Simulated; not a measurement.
# SnPbO2: a trial structure relaxed, part 3 of 3

The task: take a trial cell of SnPbO2 to zero force and stress.

DFT PBE, scalar-relativistic, plane waves, PAW.

## 4. Full relaxation

The end of the coarse run is made exact in the group found at a tolerance of 0.06 Å and reduced to its primitive cell.

The input, input.yaml:

```yaml
crystal:
  lattice:
    - [3.9458417425, 0.0, 0.0]
    - [0.0, 3.9458417425, 0.0]
    - [0.0, 0.0, 5.1582099307]
  atoms:
    - { symbol: Sn, position: [0.0, 0.0, 0.7835605] }
    - { symbol: Pb, position: [0.5, 0.5, 0.2408829669] }
    - { symbol: O, position: [0.0, 0.5, 0.9877782665] }
    - { symbol: O, position: [0.5, 0.0, 0.9877782665] }
basis:
  ecutwfc: 420
kpoints:
  mp_grid: { grid: [8, 8, 6] }
hamiltonian:
  xc: pbe
scf:
  occupations: { method: gaussian, width: 0.02 }
output:
  forces: true
  stress: true
  eigenvalues: true
  write_density: true
  write_potential: true
  elf: true
  volumetric_format: npy
relax:
  adjacent_minimum: "off"
  f_tol: 0.01
  max_steps: 80
  cell: { stress_tol: 0.05 }
```

Launch:

```sh
> dft run input.yaml --threads 1 --pin off --max-ram 2560MiB --backend cpu --events-out ev --progress --plain --runs-dir out
```

What it wrote:

```text
Warning: RAYON_NUM_THREADS=1 ignored (pool sized by the plan → 1); use --threads N
Engine: dft, x86_64-unknown-linux-gnu
Pseudopotentials: kind: paw
Pseudopotential: Sn, paw, valence charge 14, recommended cutoff 420 eV (normal), Sn.paw
Pseudopotential: Pb, paw, valence charge 14, recommended cutoff 420 eV (normal), Pb.paw
Pseudopotential: O, paw, valence charge 6, recommended cutoff 420 eV (normal), O.paw
Functional definition: PBE
  parameter kappa = 0.804
  parameter beta = 0.06672455060314922
  exchange = pbe_x(kappa = kappa, mu = beta*pi^2/3)
  correlation = pbe_c(beta = beta)
Crystal: 4 atoms, lattice volume = 80.312 Å³
Basis set: ecut = 420 eV, 1593 PW (Γ), exchange–correlation on 54×54×72 points (8 copies of the dense FFT grid, shifted against one another)
Bands: 24, of which v1, the nominal top of the filled ones, is band 20 counted from 1 (19 counted from 0)
Symmetry: 8 space group operations
Space group: P4mm (ITA 99), of the structure as read, at distance tolerance 4.3e-5 Å
k-points: 60 of 384 (time reversal used)
Non-local potential: Sn, projectors of the file, l = 0: 2, l = 1: 2, l = 2: 2, l = 3: 2
Non-local potential: Pb, projectors of the file, l = 0: 2, l = 1: 2, l = 2: 2, l = 3: 2
Non-local potential: O, projectors of the file, l = 0: 2, l = 1: 2, l = 2: 1
PAW form: soft (Blöchl's): semilocal exchange-correlation on the pseudo side does not see the compensation charge
PAW one-centre angular grid: Sn, 590 points (default); XC on 64 Gauss nodes
PAW one-centre angular grid: Pb, 590 points (default); XC on 64 Gauss nodes
PAW one-centre angular grid: O, 110 points (default); XC on 64 Gauss nodes
Initial density: superposition of atomic densities (neutral atoms: chi_scale 0, normalization atom), corrected by the library's trained network
Initial wavefunctions: pseudopotential atomic-orbital guess
Functional: x = pbe(κ = 0.804, μ = 0.2195149727645171), c = pbe(β = 0.06672455060314922)
SCF iter   1: F=—  HF=-19065.318562 eV  |F-HF|=—  |Δ(HF+E_count)|=         —  Δρ=1.76e-3  dr2=2.48e-3  ethr=1.77e-3  ⟨swp⟩=6.4  Hψ=7187  notcnv=0
preconditioner: auto → Resta (q_TF=auto, 2.429 Å⁻¹)  ε∞=3.5  [insulator: Δε(μ)=1.015 eV  Ē_g=16.489 eV  σ=0.020 eV  W_gap=1.00  n_scr=18 (ndim 8)  ℏωp=26.2 eV  f_vac=0.041  D(μ)=0.00/eV (n_scr^D=0)  ε∞_Penn≈3.5]
SCF iter   2: F=—  HF=-19065.317974 eV  |F-HF|=—  |Δ(HF+E_count)|=   5.88e-4  Δρ=9.32e-4  dr2=6.54e-4  ethr=6.21e-6  ⟨swp⟩=2.0  Hψ=3331  notcnv=0
SCF iter   3: F=—  HF=-19065.318266 eV  |F-HF|=—  |Δ(HF+E_count)|=   2.92e-4  Δρ=4.31e-4  dr2=1.51e-4  ethr=1.63e-6  ⟨swp⟩=2.0  Hψ=2837  notcnv=0
SCF iter   4: F=—  HF=-19065.318275 eV  |F-HF|=—  |Δ(HF+E_count)|=   9.01e-6  Δρ=1.59e-4  dr2=2.28e-5  ethr=3.77e-7  ⟨swp⟩=2.0  Hψ=1897  notcnv=0
SCF iter   5: F=—  HF=-19065.318320 eV  |F-HF|=—  |Δ(HF+E_count)|=   4.43e-5  Δρ=7.91e-5  dr2=5.13e-6  ethr=5.70e-8  ⟨swp⟩=2.0  Hψ=2640  notcnv=0
SCF iter   6: F=—  HF=-19065.318320 eV  |F-HF|=—  |Δ(HF+E_count)|=   5.06e-7  Δρ=2.54e-5  dr2=5.50e-7  ethr=1.28e-8  ⟨swp⟩=2.0  Hψ=1858  notcnv=0
SCF iter   7: F=-19065.318320 eV  HF=-19065.318320 eV  |F-HF|=1.97e-8  |Δ(HF+E_count)|=   2.58e-7  Δρ=4.08e-6  dr2=1.62e-8  ethr=2.50e-10  ⟨swp⟩=7.7  Hψ=10371  notcnv=0
SCF 1 converged in 7 iterations: F = -19065.318320 eV  dr2 = 1.62e-8
relax step   1: F+E_penalty+E_count = -19065.31832038 eV  Δ(F+E_penalty+E_count) = +0.000e0 eV  max|allowed force component| = 1.944e-2 eV/Å  Δτ_max = 0.0000 Å  P = +0.177 GPa  Ω = 80.312 Å³  (7 SCF iters, dr2 threshold 1.00e-7 eV, accepted)
Crystal: 4 atoms, lattice volume = 81.018 Å³
Basis set: ecut = 420 eV, 1609 PW (Γ), exchange–correlation on 54×54×72 points (8 copies of the dense FFT grid, shifted against one another)
Initial density: handed on by an earlier stage of this run
Initial wavefunctions: those handed on with the density
iter 1 solved again at ethr=9.13e-7 eV; its pass at ethr=3.10e-3 eV (dr2=3.65e-4 eV) is discarded
SCF iter   1: F=—  HF=-19065.317430 eV  |F-HF|=—  |Δ(HF+E_count)|=         —  Δρ=6.99e-4  dr2=3.89e-4  ethr=9.13e-7  ⟨swp⟩=2.4  Hψ=9599  notcnv=0
preconditioner: auto → Resta (q_TF=auto, 2.426 Å⁻¹)  ε∞=3.5  [insulator: Δε(μ)=1.066 eV  Ē_g=16.494 eV  σ=0.020 eV  W_gap=1.00  n_scr=20 (ndim 8)  ℏωp=26.1 eV  f_vac=0.044  D(μ)=0.00/eV (n_scr^D=0)  ε∞_Penn≈3.5]
SCF iter   2: F=—  HF=-19065.317360 eV  |F-HF|=—  |Δ(HF+E_count)|=   7.06e-5  Δρ=3.39e-4  dr2=7.70e-5  ethr=9.13e-7  ⟨swp⟩=2.5  Hψ=2543  notcnv=0
SCF iter   3: F=—  HF=-19065.317400 eV  |F-HF|=—  |Δ(HF+E_count)|=   4.03e-5  Δρ=1.54e-4  dr2=1.68e-5  ethr=1.92e-7  ⟨swp⟩=2.1  Hψ=2409  notcnv=0
SCF iter   4: F=—  HF=-19065.317400 eV  |F-HF|=—  |Δ(HF+E_count)|=   4.37e-9  Δρ=6.19e-5  dr2=3.18e-6  ethr=4.21e-8  ⟨swp⟩=2.0  Hψ=1885  notcnv=0
SCF iter   5: F=-19065.317400 eV  HF=-19065.317400 eV  |F-HF|=1.07e-7  |Δ(HF+E_count)|=   2.26e-7  Δρ=1.45e-5  dr2=2.12e-7  ethr=5.49e-10  ⟨swp⟩=8.2  Hψ=10616  notcnv=0
SCF 2 converged in 5 iterations: F = -19065.317400 eV  dr2 = 2.12e-7
relax step   2: F+E_penalty+E_count = -19065.31740042 eV  Δ(F+E_penalty+E_count) = +9.200e-4 eV  max|allowed force component| = 4.011e-2 eV/Å  Δτ_max = 0.0108 Å  P = +0.031 GPa  Ω = 81.018 Å³  energy of the carried Pulay correction = -1.548e-3 eV  (5 SCF iters, dr2 threshold 2.20e-7 eV, accepted)
Crystal: 4 atoms, lattice volume = 81.270 Å³
iter 1 solved again at ethr=2.87e-7 eV; its pass at ethr=3.10e-3 eV (dr2=1.15e-4 eV) is discarded
SCF iter   1: F=—  HF=-19065.316865 eV  |F-HF|=—  |Δ(HF+E_count)|=         —  Δρ=4.50e-4  dr2=1.03e-4  ethr=2.87e-7  ⟨swp⟩=3.0  Hψ=9331  notcnv=0
preconditioner: auto → Resta (q_TF=auto, 2.424 Å⁻¹)  ε∞=3.5  [insulator: Δε(μ)=1.050 eV  Ē_g=16.477 eV  σ=0.020 eV  W_gap=1.00  n_scr=20 (ndim 8)  ℏωp=26.1 eV  f_vac=0.045  D(μ)=0.00/eV (n_scr^D=0)  ε∞_Penn≈3.5]
SCF iter   2: F=—  HF=-19065.316857 eV  |F-HF|=—  |Δ(HF+E_count)|=   8.30e-6  Δρ=2.20e-4  dr2=2.96e-5  ethr=2.57e-7  ⟨swp⟩=2.9  Hψ=2668  notcnv=0
SCF iter   3: F=—  HF=-19065.316896 eV  |F-HF|=—  |Δ(HF+E_count)|=   3.91e-5  Δρ=1.28e-4  dr2=1.21e-5  ethr=7.41e-8  ⟨swp⟩=2.0  Hψ=1872  notcnv=0
SCF iter   4: F=—  HF=-19065.316896 eV  |F-HF|=—  |Δ(HF+E_count)|=   1.03e-7  Δρ=3.07e-5  dr2=8.70e-7  ethr=3.02e-8  ⟨swp⟩=2.0  Hψ=1880  notcnv=0
SCF iter   5: F=-19065.316896 eV  HF=-19065.316896 eV  |F-HF|=5.71e-8  |Δ(HF+E_count)|=   4.64e-7  Δρ=7.99e-6  dr2=6.25e-8  ethr=2.51e-10  ⟨swp⟩=8.0  Hψ=10673  notcnv=0
SCF 3 converged in 5 iterations: F = -19065.316896 eV  dr2 = 6.25e-8
relax step   3: F+E_penalty+E_count = -19065.31689649 eV  Δ(F+E_penalty+E_count) = +5.039e-4 eV  max|allowed force component| = 5.537e-2 eV/Å  Δτ_max = 0.0022 Å  P = -0.148 GPa  Ω = 81.270 Å³  energy of the carried Pulay correction = -2.096e-3 eV  (5 SCF iters, dr2 threshold 1.01e-7 eV, accepted)
[... 8 lines left out ...]
relax step   4: F+E_penalty+E_count = -19065.31717801 eV  Δ(F+E_penalty+E_count) = -2.815e-4 eV  max|allowed force component| = 5.386e-3 eV/Å  Δτ_max = 0.0024 Å  P = +0.007 GPa  Ω = 81.207 Å³  energy of the carried Pulay correction = -1.960e-3 eV  (4 SCF iters, dr2 threshold 1.92e-7 eV, accepted)
[... 11 lines left out ...]
relax step   5: F+E_penalty+E_count = -19065.31931175 eV  Δ(F+E_penalty+E_count) = -2.134e-3 eV  max|allowed force component| = 5.073e-3 eV/Å  Δτ_max = 0.0000 Å  P = +0.047 GPa  Ω = 81.207 Å³  stress off target by 8.56e-2 GPa  SCF on the basis re-selected at this cell (its energy is not comparable with the rows above)  (7 SCF iters)
[... 11 lines left out ...]
relax step   6: F+E_penalty+E_count = -19065.31888676 eV  Δ(F+E_penalty+E_count) = +4.250e-4 eV  max|allowed force component| = 2.171e-3 eV/Å  Δτ_max = 0.0032 Å  P = +0.006 GPa  Ω = 81.432 Å³  energy of the carried Pulay correction = -4.865e-4 eV  (6 SCF iters, dr2 threshold 1.83e-8 eV, accepted)
iter 1 solved again at ethr=1.39e-7 eV; its pass at ethr=3.10e-3 eV (dr2=5.56e-5 eV) is discarded
SCF iter   1: F=—  HF=-19065.319392 eV  |F-HF|=—  |Δ(HF+E_count)|=         —  Δρ=2.19e-5  dr2=5.34e-8  ethr=1.39e-7  ⟨swp⟩=3.2  Hψ=11048  notcnv=0
preconditioner: auto → Resta (q_TF=auto, 2.423 Å⁻¹)  ε∞=3.5  [insulator: Δε(μ)=1.078 eV  Ē_g=16.482 eV  σ=0.020 eV  W_gap=1.00  n_scr=20 (ndim 8)  ℏωp=26.0 eV  f_vac=0.047  D(μ)=0.00/eV (n_scr^D=0)  ε∞_Penn≈3.5]
SCF iter   2: F=—  HF=-19065.319428 eV  |F-HF|=—  |Δ(HF+E_count)|=   3.56e-5  Δρ=1.05e-5  dr2=1.35e-8  ethr=1.34e-10  ⟨swp⟩=2.9  Hψ=2866  notcnv=0
SCF iter   3: F=—  HF=-19065.319428 eV  |F-HF|=—  |Δ(HF+E_count)|=   6.70e-8  Δρ=3.01e-6  dr2=2.14e-9  ethr=3.37e-11  ⟨swp⟩=2.0  Hψ=2338  notcnv=0
SCF iter   4: F=—  HF=-19065.319428 eV  |F-HF|=—  |Δ(HF+E_count)|=   3.92e-9  Δρ=6.99e-7  dr2=2.81e-10  ethr=5.35e-12  ⟨swp⟩=2.0  Hψ=2340  notcnv=0
SCF iter   5: F=-19065.319428 eV  HF=-19065.319428 eV  |F-HF|=3.27e-11  |Δ(HF+E_count)|=  1.09e-11  Δρ=2.02e-7  dr2=3.33e-11  ethr=1.00e-12  ⟨swp⟩=5.6  Hψ=7784  notcnv=0
SCF 7 converged in 5 iterations: F = -19065.319428 eV  dr2 = 3.33e-11
relax step   7: F+E_penalty+E_count = -19065.31942792 eV  Δ(F+E_penalty+E_count) = -5.412e-4 eV  max|allowed force component| = 2.150e-3 eV/Å  Δτ_max = 0.0000 Å  P = +0.011 GPa  Ω = 81.432 Å³  stress off target by 2.77e-2 GPa  SCF on the basis re-selected at this cell (its energy is not comparable with the rows above)  (5 SCF iters)
basis re-selected at this cell: Δ(F+E_penalty+E_count) = -5.412e-4 eV, ΔP = +0.005 GPa vs the last step (what re-selecting the basis moved, of the pressure what is left beyond the Pulay correction that the steps carried, after the strain that the cell walked since its last selection, with what the two solves' SCF thresholds leave and, on support functions, any second-order correction that the steps lacked; it is no measure of the basis error at this ecutwfc). This SCF's stress stands 2.77e-2 GPa from its target on what of the cell is left free (relax.cell.stress_tol is 5.00e-2 GPa) and its largest allowed force component is 2.15e-3 eV/Å (relax.f_tol is 1.00e-2 eV/Å): within both
SCF converged after 5 iterations
Free energy (F): -19065.319428 eV
Harris-Foulkes:  -19065.319428 eV  (|F-HF|=3.27e-11)
Internal energy: -19065.319428 eV  (E = F + TS)
E sigma→0 (E₀):  -19065.319428 eV
Fermi energy:    8.498051 eV
--- Per-component energies (eV) ---
  E_band       = -185.568581
  E_kinetic    = 823.395798
  E_local      = -3166.686379  (includes V_loc(G=0)·N_el)
  E_nonlocal   = 414.919276
  E_hartree    = 1460.034357
  E_xc         = -750.103538
  E_vxc        = -415.643790  (∫ρ·V_xc dr)
  E_paw        = -14858.345817  (= ΣΔE_a)
  E_vpaw       = -761.627007  (= ΣTr[D̂ρ^β])
  E_aug_tail   = 0.004820  (compensation charges beyond the density's cutoff)
  E_ewald      = -2988.537946
  E_smearing   = -0.000000  (= −TS)
  E_closure    = 0.000000  (closes the sum)
  Σ components = -19065.319428   (vs F -19065.319428, Δ=0.00e0)
--- Forces (eV/Å), atoms counted from 1 ---
  atom   1  Sn     0.00000000     0.00000000     0.00214949
  atom   2  Pb    -0.00000000     0.00000000     0.00210574
  atom   3  O      0.00000000     0.00000000    -0.00212872
  atom   4  O     -0.00000000     0.00000000    -0.00212872
  max |Σ_I F_I| component: 2.22e-6 eV/Å
--- Stress (GPa, compression-positive) ---
        0.002494       0.000000       0.000000
        0.000000       0.002494       0.000000
        0.000000       0.000000       0.027700
  P = ⅓ Tr σ = 0.0109 GPa (0.109 kbar)
--- Band table (eV; the first three rows and the last of 60) ---
  k-point 0: bands = ["-13.0721", "-12.8202", "-12.8202", "-12.8179", "-12.7999", "-10.8026", "-9.5379", "-8.3270", "-8.3270", "-8.3093", "-8.2850", "-7.5442", "0.3853", "2.1198", "3.0966", "3.0966", "5.6766", "5.8701", "5.8701", "7.9593", "10.0213", "12.5296", "13.2841", "13.2841"]
  k-point 1: bands = ["-13.0719", "-12.8202", "-12.8202", "-12.8179", "-12.7999", "-10.7983", "-9.5380", "-8.3277", "-8.3277", "-8.3076", "-8.2850", "-7.5448", "0.0838", "2.6117", "3.1166", "3.1166", "5.6693", "5.8673", "5.8673", "7.7169", "9.8987", "12.5732", "12.6575", "12.6575"]
  k-point 2: bands = ["-13.0714", "-12.8202", "-12.8202", "-12.8179", "-12.7998", "-10.7896", "-9.5381", "-8.3292", "-8.3292", "-8.3041", "-8.2850", "-7.5459", "-0.3182", "3.1567", "3.1567", "3.5036", "5.6542", "5.8611", "5.8611", "7.0721", "9.8268", "12.0568", "12.0568", "12.3209"]
  k-point 59: bands = ["-12.9625", "-12.9625", "-12.8250", "-12.8148", "-12.7720", "-9.9681", "-9.9681", "-8.3575", "-8.2730", "-8.2488", "-7.7992", "-7.7992", "-0.3352", "0.0147", "3.7547", "3.7547", "5.1496", "6.2829", "6.4350", "6.6325", "11.0359", "11.0359", "12.0592", "12.0592"]
--- Relaxed structure (5 steps of the walk, 5 accepted, 2 SCFs on fresh bases) ---
  F+E_penalty+E_count = -19065.31942792 eV   max|allowed force component| = 2.150e-3 eV/Å   (the final SCF, on the basis selected at the relaxed cell)
  cell:  # Å, volume = 81.4324 Å³
    - [3.945368784396926, 0.0, 1.1272857301644828e-32]
    - [0.0, 3.945368784396926, 0.0]
    - [1.4736466456423868e-32, 0.0, 5.231450830176688]
  atoms:
    - { symbol: Sn, position: [-1.7083185908729621e-34, 0.0, 0.7857112742526756] }
    - { symbol: Pb, position: [0.5, 0.5, 0.23745863971412462] }
    - { symbol: O, position: [-3.294614425255005e-33, 0.5, 0.9884150429666001] }
    - { symbol: O, position: [0.5, 0.0, 0.9884150429666001] }
```

Run time: 2 min. Hardware: 1 thread of Intel Xeon at 2.70GHz, shared host; peak memory 0.43 GiB.

The steps of the relaxation:

```csv
step,E - E(step 1) (eV/cell),largest force component (eV/Å),pressure (GPa),volume (Å³)
1,0.0000,0.0194,0.18,80.31
2,0.0009,0.0401,0.03,81.02
3,0.0014,0.0554,-0.15,81.27
4,0.0011,0.0054,0.01,81.21
5,-0.0010,0.0051,0.05,81.21
6,-0.0006,0.0022,0.01,81.43
7,-0.0011,0.0022,0.01,81.43
```

Step 1 is the start. Steps 5, 7 each repeat the geometry before them on a plane-wave basis chosen anew, so the energy can jump there without any move. The walk judges its steps with a correction for the finite basis (Pulay term) that this column leaves out, so accepted steps can climb here and lower ones be refused.

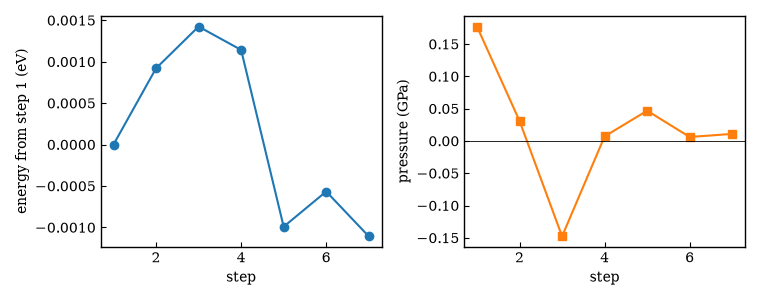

Energy and pressure along the relaxation.

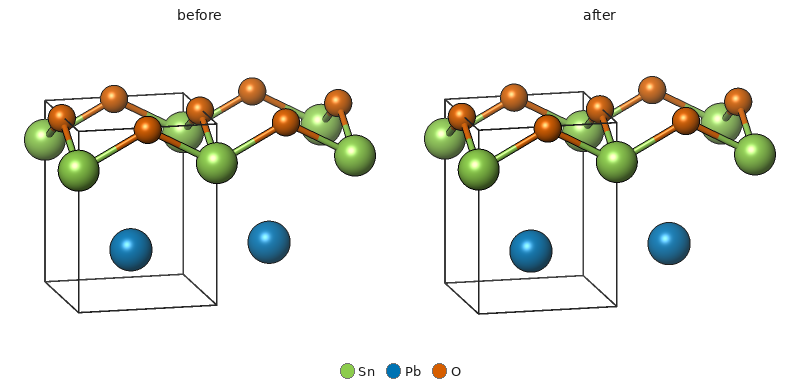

Before and after, at one scale. The change is too small to see at this scale.

|  | before | after | change |
| --- | --- | --- | --- |
| a (Å) | 3.946 | 3.945 | 0.0 % |
| b (Å) | 3.946 | 3.945 | 0.0 % |
| c (Å) | 5.158 | 5.231 | +1.4 % |
| volume (Å³/atom) | 20.08 | 20.36 | +1.4 % |
| shortest distance (Å) | 2.237 | 2.240 | +0.1 % |
| space group (0.01 Å) | P4mm | P4mm | same |

The run keeps the 8 symmetry operations of the start, so it could not have lowered the symmetry.

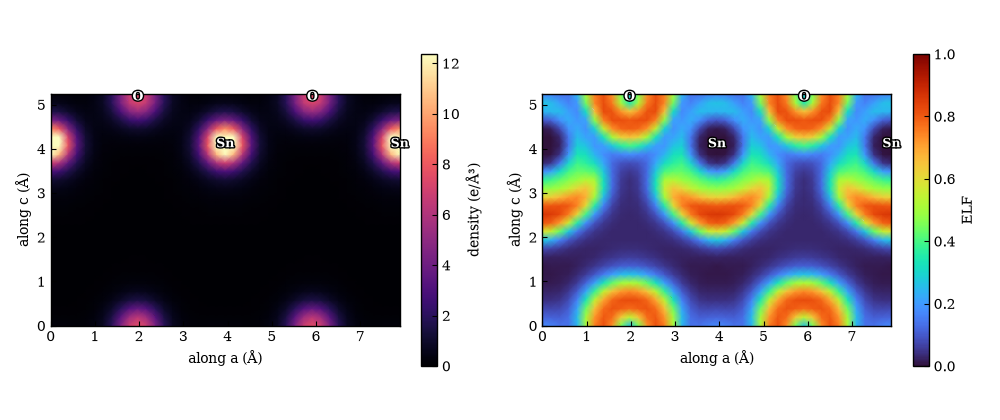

Density (left) and ELF (right) in a lattice plane of the grid's cell (edges 3.95 and 5.23 Å, at 0.000 of the third edge), which holds Sn and O. Only atoms in the plane are labelled; the density scale stops at 12.37 e/Å³. Both are smooth fields of the valence electrons: close to the nuclei they are not physical.

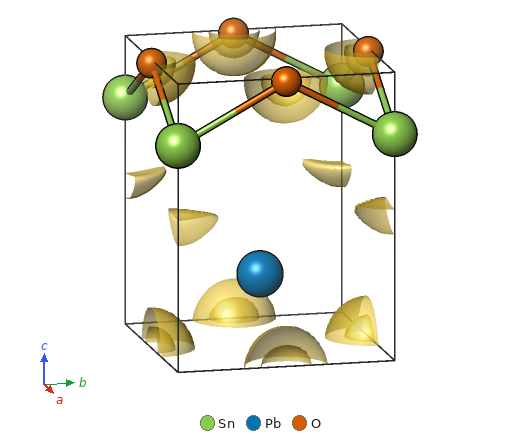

Surface of ELF = 0.77, drawn in one cell.

Maxima of ELF outside the ion cores: 0.86 beside Sn, off the lines to its neighbours, 1.6 Å from Sn; 0.83 in the shell around O, 0.6 Å from O; 0.57 beside Pb, off the lines to its neighbours, 1.5 Å from Pb.

## 5. Results

This closing draws on all 3 parts. Changes of volume or cell count from the first structure of part 1.

| quantity | value |
| --- | --- |
| symmetry at the end (tolerance 0.02 Å) | space group P4mm (No. 99) |
| conventional cell | a = 3.945 Å, b = 3.945 Å, c = 5.231 Å, α = 90.00°, β = 90.00°, γ = 90.00° |
| volume | 20.36 Å³/atom |
| energy over the elements (uncorrected; H, N, O, F and Cl as molecules), grey Sn | -1.19 eV/atom |
| gap on the mesh | 1.08 eV |

The space group P4mm (No. 99) is kept, and the volume per atom grows by 5.5 % from the first guess. It lies below the elements, which doesn't yet make it stable: competing phases were not computed in this session. No finished test with a distortion of lower symmetry is shown, so the end may be a saddle point. Spin-orbit coupling is left out, which matters for the bands of Pb.
